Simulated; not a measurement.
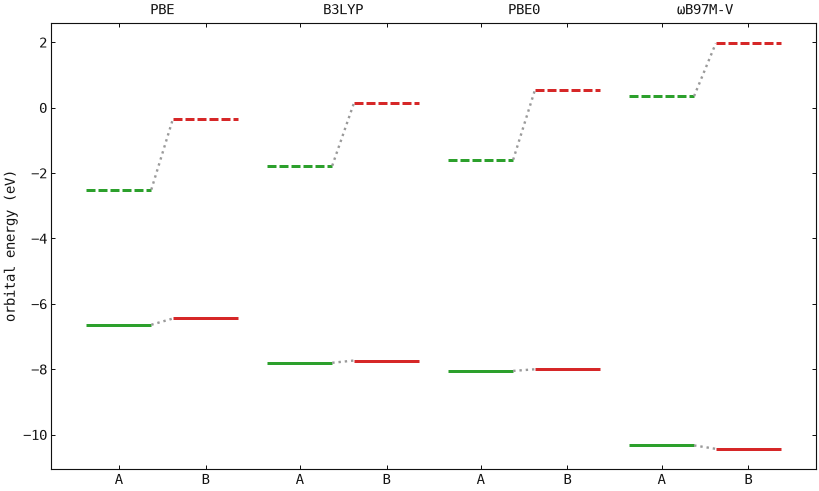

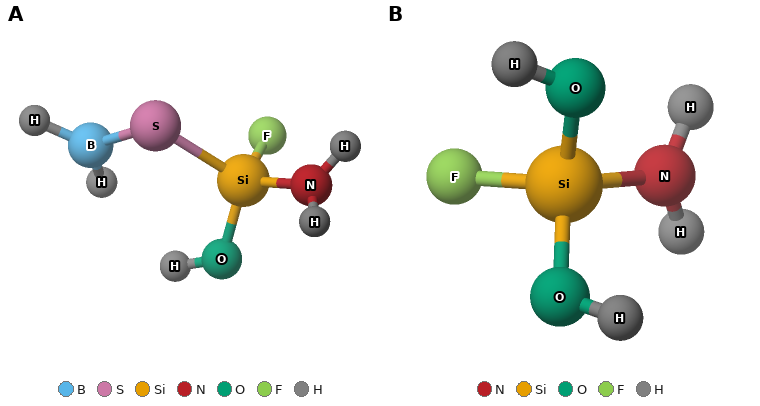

One change: A, BSiNH₅SOF (SMILES BS[Si@@](N)(O)F), becomes B, SiNH₄O₂F (SMILES N[Si](O)(O)F). BH₂S (bound through S) on Si is replaced by OH. HOMO (solid) and LUMO (dashed) computed in def2-TZVPP at PBE0-D4/def2-TZVP geometries, both minima by their frequencies, gas phase. Empty levels above zero depend strongly on the basis.

Q: What does the change do to HOMO and LUMO?

A: PBE: the HOMO rises by 0.19 eV, the LUMO rises by 2.17 eV, and the separation goes from 4.13 to 6.11 eV. B3LYP: the HOMO rises by 0.07 eV, the LUMO rises by 1.92 eV, and the separation goes from 6.03 to 7.88 eV. PBE0: the HOMO rises by 0.05 eV, the LUMO rises by 2.13 eV, and the separation goes from 6.46 to 8.54 eV. ωB97M-V: the HOMO falls by 0.10 eV, the LUMO rises by 1.62 eV, and the separation goes from 10.68 to 12.40 eV.

Q: Do the functionals agree on the effect?

A: Not on every direction; the HOMO shift lies between −0.10 and 0.19 eV and the LUMO shift between 1.62 and 2.17 eV, while the separations themselves differ by up to 6.5 eV between functionals.

Caveats: one conformer of each flexible molecule.
